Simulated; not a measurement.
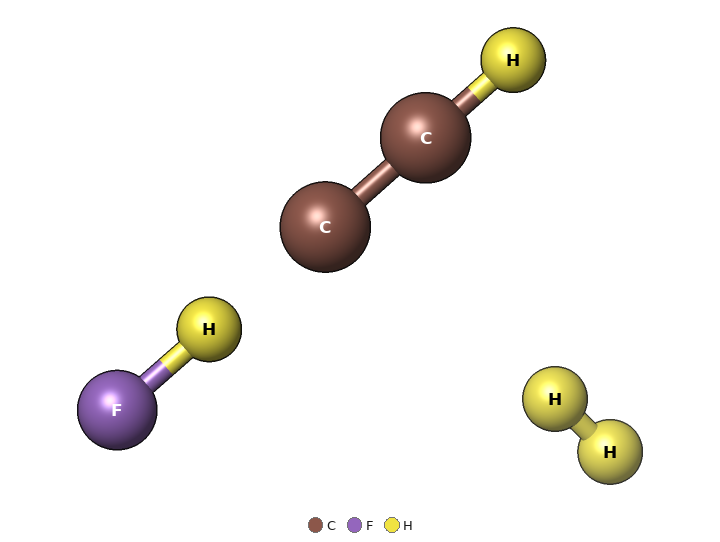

The species has charge −1 and is a spin singlet. The computed structure is the end point of a PBE0-D4/def2-TZVPD optimisation. No frequency run is at hand to confirm it as a minimum. Method: RKS B3LYP-D4/def2-TZVPPD.

What does the calculation give?

The species is C₂H₄F⁻.
- dispersion correction: −11.4 kJ/mol

Time and hardware: the B3LYP-D4/def2-TZVPPD run behind this (7 atoms in its input) needed 3 s on 2 threads of Arm Neoverse V1. The host was shared with other jobs. The program was a development build.
